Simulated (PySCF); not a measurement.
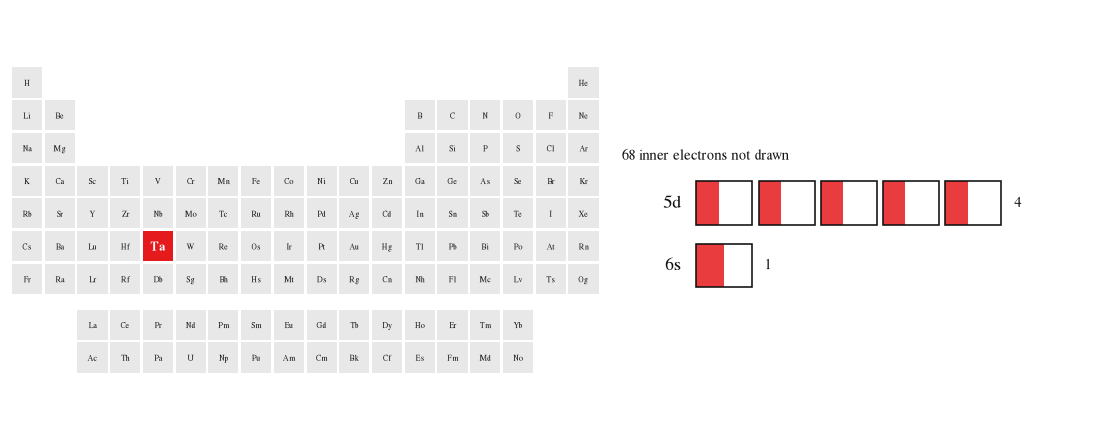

Fig. 1: Left, the place of tantalum in the periodic table; right, the outer shells of the nominal configuration: a box for each of the 2l + 1 orbitals, shaded by the share of the shell that is filled, with the electron count at the right.

**Run report: Ta, atomic calculation**

- system: Ta, configuration 1s2 2s2 2p6 3s2 3p6 3d10 4s2 4p6 4d10 4f14 5s2 5p6 5d4 6s1, multiplicity 6.
- method: unrestricted CAM-B3LYP, aug-cc-pwCVDZ-PP with ECP60, scalar-relativistic core potential (PySCF)

The input:
```python
from pyscf import gto, scf, dft, mp, cc
mol = gto.M(atom="Ta 0 0 0", charge=0, spin=5, symmetry="D2h",
            basis="aug-cc-pwCVDZ-PP",
            ecp="aug-cc-pwCVDZ-PP")
mf = dft.UKS(mol, xc="CAMB3LYP")
mf.irrep_nelec = {'Ag': (3, 1), 'B1g': (1, 0), 'B2g': (1, 0), 'B3g': (1, 0), 'B1u': (1, 1), 'B2u': (1, 1), 'B3u': (1, 1)}
mf.kernel()
```

The script is an equivalent of what the driver set up; the driver started from orbitals of its own, so the log can be shorter than this script's would be, and it computed the properties (radii, ⟨L²⟩, response) afterwards. It held the occupations shell by shell, which the script's counts by irreducible representation don't always enforce.

Log (extracts):
```
damping factor = 0
level_shift factor = 0
DIIS = <class 'pyscf.scf.diis.CDIIS'>
diis_start_cycle = 1
diis_space = 10
diis_damp = 0
SCF conv_tol = 1e-09
SCF conv_tol_grad = None
number electrons alpha = 9  beta = 4
XC functionals = CAMB3LYP
    T. Yanai, D. P. Tew, and N. C. Handy.,  Chem. Phys. Lett. 393, 51 (2004)
cycle= 1 E= -57.2067907399773  delta_E= -0.00429  |g|= 0.0161  |ddm|= 0.715
cycle= 2 E= -57.2069481437194  delta_E= -0.000157  |g|= 0.00789  |ddm|= 0.147
cycle= 3 E= -57.2069769140161  delta_E= -2.88e-05  |g|= 0.00151  |ddm|= 0.0502
cycle= 4 E= -57.2069798470302  delta_E= -2.93e-06  |g|= 0.000212  |ddm|= 0.0118
cycle= 5 E= -57.2069799560157  delta_E= -1.09e-07  |g|= 3.64e-05  |ddm|= 0.00142
cycle= 6 E= -57.2069799603981  delta_E= -4.38e-09  |g|= 3.16e-06  |ddm|= 0.000292
cycle= 7 E= -57.2069799604377  delta_E= -3.96e-11  |g|= 8.34e-07  |ddm|= 2.59e-05
converged SCF energy = -57.2069799604377  <S^2> = 8.7511946  2S+1 = 6.0003982
```

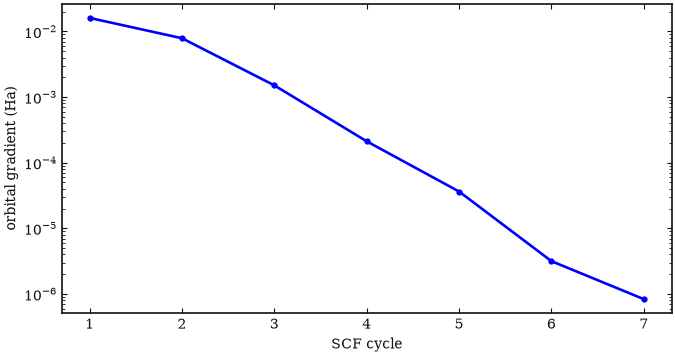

Fig. 2: Convergence: orbital gradient against the SCF cycle. The residual falls at every step. It goes from 0.016 to 8.3×10⁻⁷ in 7 steps.

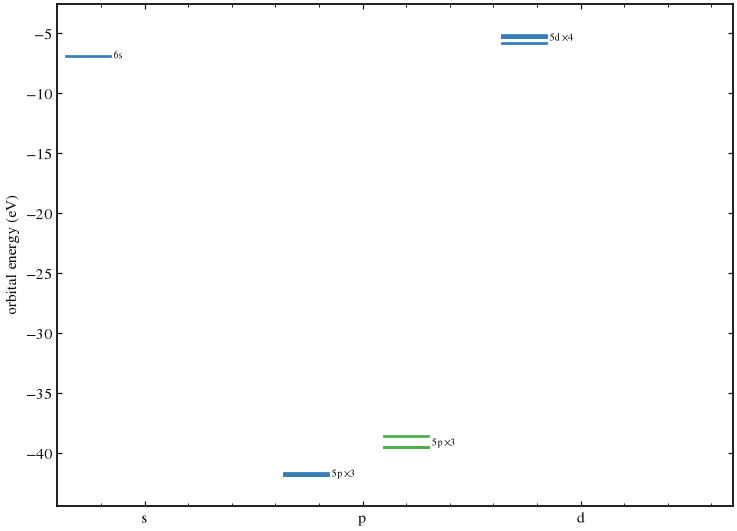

Fig. 3: Orbital energies of the mean field, from the top down to −41.8 eV, by angular momentum, α spin at the left of each column and β at the right; ×n counts the orbitals under one label. The highest filled orbital is 5d α at −5.11 eV, the lowest empty one s β at −1.96 eV.

Key numbers:

```tsv
quantity	value
outcome	converged
total energy (valence electrons, under a core potential)	−57.206980 hartree
⟨S²⟩	8.751
⟨L²⟩	6.01
SCF iterations	7
hardware	1 CPU thread, shared host
CPU time	2 s (integrals apart)
```

Notes:

This is not the ground configuration of the species.
